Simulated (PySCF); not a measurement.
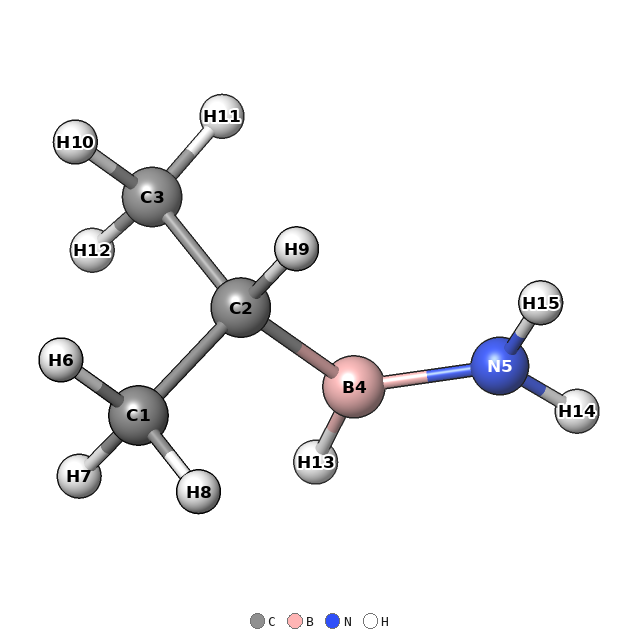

The computed structure is the end point of a GFN2-xTB optimisation. No frequency run is at hand to confirm it as a minimum. Properties computed with delta-SCF UKS SCAN, pcX-2 on the ionised atom, pcseg-1 elsewhere, spin-free X2C (PySCF 2.14.0).

Give the core-electron binding energies (to vacuum) of C1 1s, C2 1s, B4 1s, N5 1s.

```tsv
atom	level	binding energy (eV)
C1	1s	290.1
C2	1s	289.7
B4	1s	195.1
N5	1s	405.2
```

The geometry is semi-empirical. Around B such bond lengths and angles can be off by a tenth of an ångström or more and by several degrees, and values that hang on the shape move with them.

Cost: the PySCF run behind this (15 atoms in its input) took 2.5 min (wall time) on one thread of Intel Xeon at 2.5 GHz, with a peak memory of 0.63 GiB. The host was shared with other jobs, which can slow a run.
